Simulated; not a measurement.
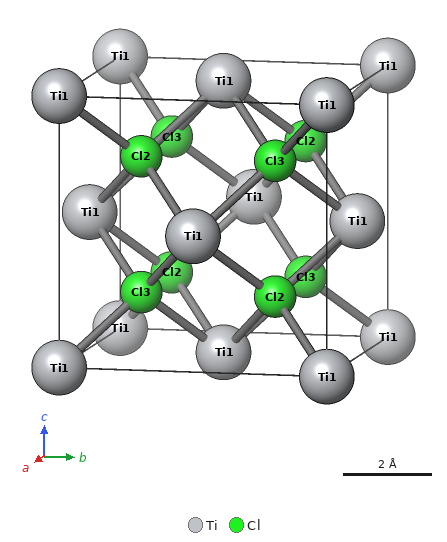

*The structure (ball-and-stick view of the cell 4 times as large as that of the calculation, set on its symmetry axes, seen slightly off an axis; atoms are numbered from 1 in the order of the input). An atom can appear more than once, as a periodic image.*

Near neighbours in the periodic cell (some may lie outside the picture): Ti has 8 Cl at 2.71 Å; Cl has 4 Ti at 2.71 Å.

# TiCl₂: single-point calculation

- system: TiCl₂ (3 atoms in the cell)
- method: DFT r2SCAN, scalar-relativistic, plane waves, PAW, spin-polarised

The structure was built on a prototype by a generator; it need not be a known phase. It belongs to a series of runs on one base structure; here: held moment: 0.0 μB a cell. Figures and captions count atoms from 1; the log counts them from 0 in places.

## The input
```yaml
crystal:
  lattice:
    - [0.0, 3.1345682117, 3.1345682117]
    - [3.1345682117, 0.0, 3.1345682117]
    - [3.1345682117, 3.1345682117, 0.0]
  atoms:
    - { symbol: Ti, position: [0.0, 0.0, 0.0] }
    - { symbol: Cl, position: [0.25, 0.25, 0.25] }
    - { symbol: Cl, position: [0.75, 0.75, 0.75] }
basis:
  ecutwfc: 500
kpoints:
  mp_grid: { grid: [8, 8, 8] }
hamiltonian:
  xc: r2scan
scf:
  occupations: { method: gaussian, width: 0.02 }
  lower_state_search: "off"
output:
  forces: true
  stress: true
  eigenvalues: true
magnetization:
  spin_polarized: true
  initial_magnetization: 0.0
  spin_locking: { lock_magnetization: hard }
```

Machine: 1 thread of Intel Xeon @ 2.70GHz, 189 GiB of memory available, shared host.

Launched with:
```bash
dft run input.yaml --threads 1 --pin off --max-ram 2560MiB --backend cpu --events-out ev --progress --plain --runs-dir out
```

## What the program printed
```
Warning: output.stress: scf.convergence.dr2_threshold = 1e-7 eV (the SCF's general default) is looser than the 3e-10 eV advised for a printed stress (1e-10 eV for each atom of the cell: 3). What an SCF threshold leaves in a stress goes as its square root, and in the free energy as the threshold itself, and one threshold admits the most on a small cell: of the crystals measured, under no hybrid functional and no lock of the moments, on runs that ended without the residual-converged pass, on stresses that held no estimate of that error, the worst erred by over 100 MPa in a component at 1e-7 eV an atom and by under 5 at 1e-10. Set scf.convergence.dr2_threshold to 3e-10 eV or tighter. The threshold is an SCF's pass mark: one that does not reach it within its budget of iterations ends unconverged, or closes short of it on a stop that the run arms, and scf.convergence.dr2_threshold's page says what that costs each kind of run
Engine: dft, x86_64-unknown-linux-gnu
Pseudopotentials: kind: paw
Pseudopotential: Ti, paw, valence charge 12, recommended cutoff 500 eV (meta_gga), Ti.paw
Pseudopotential: Cl, paw, valence charge 7, recommended cutoff 500 eV (meta_gga), Cl.paw
Functional definition: r2SCAN
  parameter k0 = 0.174
  parameter k1 = 0.065
  parameter a1 = 4.9479
  exchange = r2scan_x(k0 = k0, k1 = k1, a1 = a1)
  correlation = r2scan_c
Crystal: 3 atoms, lattice volume = 61.598 Å³
Basis set: ecut = 500 eV, 1471 PW (Γ), exchange–correlation on 144×144×144 points (64 copies of the dense FFT grid, shifted against one another)
Bands: 17, of which v1, the nominal top of the filled ones, is band 13 counted from 1 (12 counted from 0)
Symmetry: 48 space group operations
Space group: Fm-3m (ITA 225), of the structure as read, at distance tolerance 3.9e-5 Å
k-points: 29 of 512
Non-local potential: Ti, projectors of the file, l = 0: 3, l = 1: 2, l = 2: 3, l = 3: 1
Non-local potential: Cl, projectors of the file, l = 0: 2, l = 1: 2, l = 2: 2
PAW form: soft (Blöchl's): semilocal exchange-correlation on the pseudo side does not see the compensation charge
PAW frozen core: Ti, regenerated for the run's functional (the file was generated under x = pbe(κ = 0.804, μ = 0.2195149727645171), c = pbe(β = 0.06672455060314922))
PAW frozen core: Cl, regenerated for the run's functional (the file was generated under x = pbe(κ = 0.804, μ = 0.2195149727645171), c = pbe(β = 0.06672455060314922))
PAW one-centre angular grid: Ti, 590 points (default); XC on 160 Gauss nodes
PAW one-centre angular grid: Cl, 302 points (default); XC on 160 Gauss nodes
Initial density: superposition of atomic densities (chi_scale 0.1, normalization cell, long waves kept (reshape's long-wave potential 0.00 eV rms))
Initial wavefunctions: pseudopotential atomic-orbital guess
Functional: x = r2scan, c = r2scan; τ floored in thin density (d = 2e-4 eV/Å³)
SCF iter   1: F=—  HF=-4677.306662 eV  |F-HF|=—  |Δ(HF+E_count)|=         —  Δρ=6.72e-2 (↑6.72e-2 ↓6.72e-2)  dr2=1.84e1  dr2_τ=1.03e-1  dr2_m=0.00e0  M=0.000 μB ∫|m|=0.000 μB  β_m=0.30  ethr=3.10e-3  ⟨swp⟩=6.0  Hψ=2214  notcnv=0
preconditioner: auto → Kerker (q_TF=auto, 2.363 Å⁻¹)  [metal: Δε(μ)=0.007 eV  Ē_g=6.308 eV  σ=0.020 eV  W_gap=0.19  n_scr=14 (ndim 8)  ℏωp=20.1 eV  f_vac=0.015  D(μ)=18.78/eV (n_scr^D=410)]
spin=Collinear: Kerker preconditioning applied to the charge; magnetization (m = ρ↑ − ρ↓) channel mixes plain (no charge-response kernel on spin).
SCF iter   2: F=—  HF=-4674.849295 eV  |F-HF|=—  |Δ(HF+E_count)|=    2.46e0  Δρ=1.92e-2 (↑1.92e-2 ↓1.92e-2)  dr2=1.02e0  dr2_τ=5.14e-2  dr2_m=0.00e0  M=0.000 μB ∫|m|=0.000 μB  β_m=0.33  ethr=3.10e-3  ⟨swp⟩=3.0  Hψ=1306  notcnv=0
SCF iter   3: F=—  HF=-4674.875128 eV  |F-HF|=—  |Δ(HF+E_count)|=   2.58e-2  Δρ=1.19e-2 (↑1.19e-2 ↓1.19e-2)  dr2=2.90e-1  dr2_τ=1.92e-3  dr2_m=0.00e0  M=0.000 μB ∫|m|=0.000 μB  β_m=0.63  ethr=3.10e-3  ⟨swp⟩=2.0  Hψ=805  notcnv=0
SCF iter   4: F=—  HF=-4674.909421 eV  |F-HF|=—  |Δ(HF+E_count)|=   3.43e-2  Δρ=4.50e-3 (↑4.50e-3 ↓4.50e-3)  dr2=6.60e-2  dr2_τ=7.63e-4  dr2_m=0.00e0  M=0.000 μB ∫|m|=0.000 μB  β_m=0.81  ethr=1.12e-3  ⟨swp⟩=2.9  Hψ=910  notcnv=0
SCF iter   5: F=—  HF=-4674.897954 eV  |F-HF|=—  |Δ(HF+E_count)|=   1.15e-2  Δρ=9.98e-4 (↑9.98e-4 ↓9.98e-4)  dr2=4.06e-3  dr2_τ=2.02e-5  dr2_m=0.00e0  M=0.000 μB ∫|m|=0.000 μB  β_m=0.91  ethr=2.54e-4  ⟨swp⟩=2.6  Hψ=878  notcnv=0
SCF iter   6: F=—  HF=-4674.898389 eV  |F-HF|=—  |Δ(HF+E_count)|=   4.35e-4  Δρ=6.01e-4 (↑6.01e-4 ↓6.01e-4)  dr2=1.31e-3  dr2_τ=1.98e-5  dr2_m=0.00e0  M=0.000 μB ∫|m|=0.000 μB  β_m=0.95  ethr=1.56e-5  ⟨swp⟩=2.7  Hψ=1055  notcnv=0
SCF iter   7: F=—  HF=-4674.898327 eV  |F-HF|=—  |Δ(HF+E_count)|=   6.20e-5  Δρ=3.35e-4 (↑3.35e-4 ↓3.35e-4)  dr2=3.92e-4  dr2_τ=2.73e-6  dr2_m=0.00e0  M=0.000 μB ∫|m|=0.000 μB  β_m=0.98  ethr=5.04e-6  ⟨swp⟩=1.9  Hψ=526  notcnv=0
SCF iter   8: F=—  HF=-4674.898272 eV  |F-HF|=—  |Δ(HF+E_count)|=   5.46e-5  Δρ=1.21e-4 (↑1.21e-4 ↓1.21e-4)  dr2=5.86e-5  dr2_τ=4.25e-7  dr2_m=0.00e0  M=0.000 μB ∫|m|=0.000 μB  β_m=0.99  ethr=1.51e-6  ⟨swp⟩=1.9  Hψ=530  notcnv=0
SCF iter   9: F=—  HF=-4674.898266 eV  |F-HF|=—  |Δ(HF+E_count)|=   6.25e-6  Δρ=3.79e-5 (↑3.79e-5 ↓3.79e-5)  dr2=6.17e-6  dr2_τ=3.45e-8  dr2_m=0.00e0  M=0.000 μB ∫|m|=0.000 μB  β_m=0.99  ethr=2.25e-7  ⟨swp⟩=2.3  Hψ=596  notcnv=0
SCF iter  10: F=-4674.898265 eV  HF=-4674.898265 eV  |F-HF|=4.36e-9  |Δ(HF+E_count)|=   1.13e-6  Δρ=1.97e-6 (↑1.97e-6 ↓1.97e-6)  dr2=1.56e-8  dr2_τ=2.47e-10  dr2_m=0.00e0  M=0.000 μB ∫|m|=0.000 μB  ethr=3.85e-10  ⟨swp⟩=3.4  Hψ=2232  notcnv=0
SCF 1 converged in 10 iterations: F = -4674.898265 eV  dr2 = 1.56e-8
  greatest PAW one-centre occupation: 1.002 electrons in one spin orbital (limit 2), on the Ti atom at site 0 (counted from 0), in its partial waves of l = 1
```

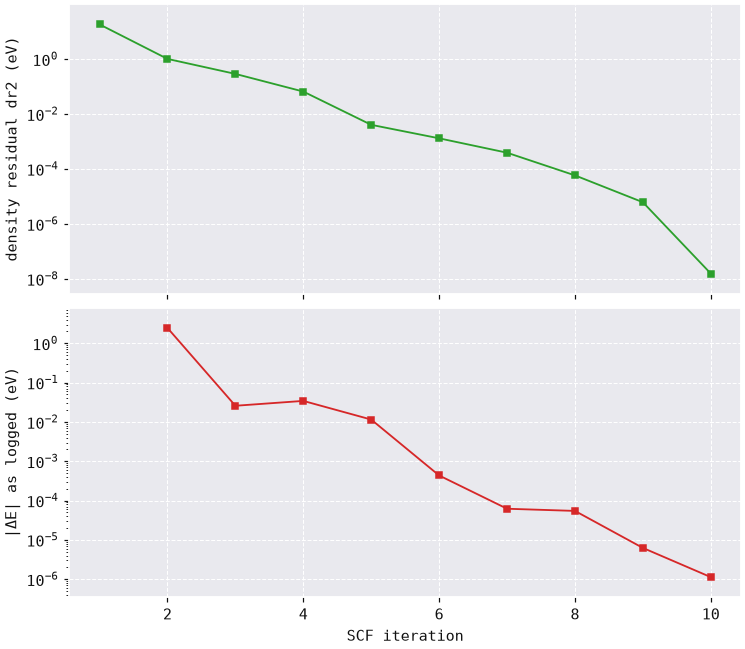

*Convergence of the self-consistent field: density residual dr2 and size of the energy change against the SCF iteration.*

The residual falls at every step.

```
SCF converged after 10 iterations
Stability checked in part: among states of this total moment the steps that led to this state did not find it unstable. No probe was made; neither looks for a lower state of another moment (fixed_total_moment; see scf.lower_state_search)
Magnetization: 0.0000 μB (13.0000 up, 13.0000 down)
Absolute magnetization: 0.0000 μB (∫|ρ↑−ρ↓|)
Spin contamination: 0.0000 ħ² per cell (⟨S²⟩ above its minimum at these occupations)
Per-site moments (μB) at R_I (Å): [(0.0, 1.1197789767562853), (0.0, 1.1197789767562853), (0.0, 1.1197789767562853)]
Free energy (F): -4674.898265 eV
Harris-Foulkes:  -4674.898265 eV  (|F-HF|=4.36e-9)
Internal energy: -4674.894856 eV  (E = F + TS)
E sigma→0 (E₀):  -4674.896560 eV
Entropy (-TS):   -0.003409 eV (-1.136 meV/atom)
Fermi energy:    8.698055 (↑ 8.698055, ↓ 8.698055) eV
--- Per-component energies (eV) ---
  E_band       = -249.944233
  E_kinetic    = 592.856315
  E_local      = -1514.679093  (includes V_loc(G=0)·N_el)
  E_nonlocal   = 68.441005
  E_hartree    = 576.422671
  E_xc         = -300.074319
  E_vxc        = -399.725297  (∫ρ·V_xc dr)
  E_paw        = -2390.982402  (= ΣΔE_a)
  E_vpaw       = -172.213230  (= ΣTr[D̂ρ^β])
  E_aug_tail   = 0.000172  (compensation charges beyond the density's cutoff)
  E_vtau       = 22.532911  (kinetic-family band-sum trace: ∫τ·v_τ [+ j·A + Jᵃ·Aᵃ] dr)
  E_ewald      = -1706.352934
  E_core_change = -0.526271  (= ΣΔE_core)
  E_smearing   = -0.003409  (= −TS)
  E_closure    = 0.000000  (closes the sum)
  Σ components = -4674.898265   (vs F -4674.898265, Δ=0.00e0)
--- Forces (eV/Å), atoms counted from 1 ---
  atom   1  Ti    -0.00000000     0.00000000    -0.00000000
  atom   2  Cl     0.00000000     0.00000000     0.00000000
  atom   3  Cl    -0.00000000     0.00000000     0.00000000
  max |Σ_I F_I| component: 9.25e-18 eV/Å
--- Stress (GPa, compression-positive) ---
       -3.337835      -0.000000       0.000000
       -0.000000      -3.337835       0.000000
       -0.000000       0.000000      -3.337835
  P = ⅓ Tr σ = -3.3378 GPa (-33.378 kbar)
--- Band table (eV; the first three rows and the last of 58) ---
  k-point 0 ↑: bands = ["-51.6469", "-26.8710", "-26.8710", "-26.8710", "-10.2503", "-8.2490", "1.7401", "1.7401", "1.7401", "4.4346", "4.4346", "4.4346", "8.3721", "8.3721", "10.7077", "10.7077", "10.7077"]
  k-point 1 ↑: bands = ["-51.6468", "-26.8729", "-26.8713", "-26.8713", "-10.1715", "-8.3358", "1.8093", "1.8093", "1.8656", "4.1380", "4.2517", "4.2517", "8.4781", "8.4781", "10.3603", "10.5985", "10.5985"]
  k-point 2 ↑: bands = ["-51.6467", "-26.8771", "-26.8719", "-26.8719", "-9.9511", "-8.5692", "2.0080", "2.0080", "2.1561", "3.5180", "3.8223", "3.8223", "8.6407", "8.6407", "9.8362", "10.4482", "10.4482"]
  k-point 28 ↓: bands = ["-51.6463", "-26.8793", "-26.8793", "-26.8748", "-9.2004", "-9.2004", "0.8616", "1.0553", "2.8716", "2.8716", "4.5494", "5.0777", "8.7871", "8.7878", "9.6527", "9.6527", "10.0765"]
```

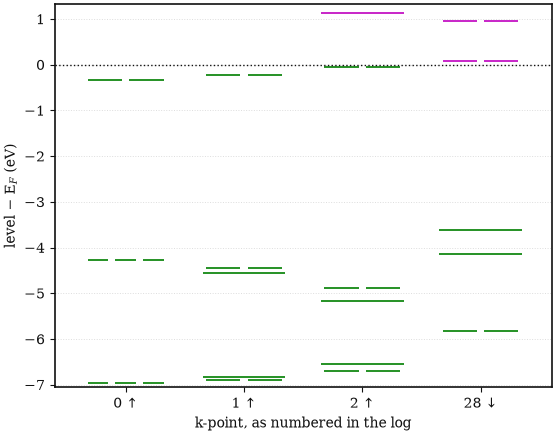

*Kohn–Sham levels near the Fermi level (dotted) at the few k-points that the log prints; levels within 0.02 eV of each other stand side by side.*

The system is metallic on the full mesh.

## Results in brief

```tsv
quantity	value
outcome	converged
space group (tolerance 0.01 Å)	Fm-3m (225)
electrons treated	26
free energy	−4674.8983 eV
Fermi energy	8.698 eV
gap on the k-point mesh	none (metallic)
net moment of the cell	0.00 μB
integrated absolute moment	0.00 μB
pressure	−3.34 GPa
largest force (length of the vector)	under 0.001 eV/Å
wall time	6.7 s
peak memory	0.6 GiB
```

## Notes

Warnings of the run: the SCF threshold is looser than advised for the printed stress.
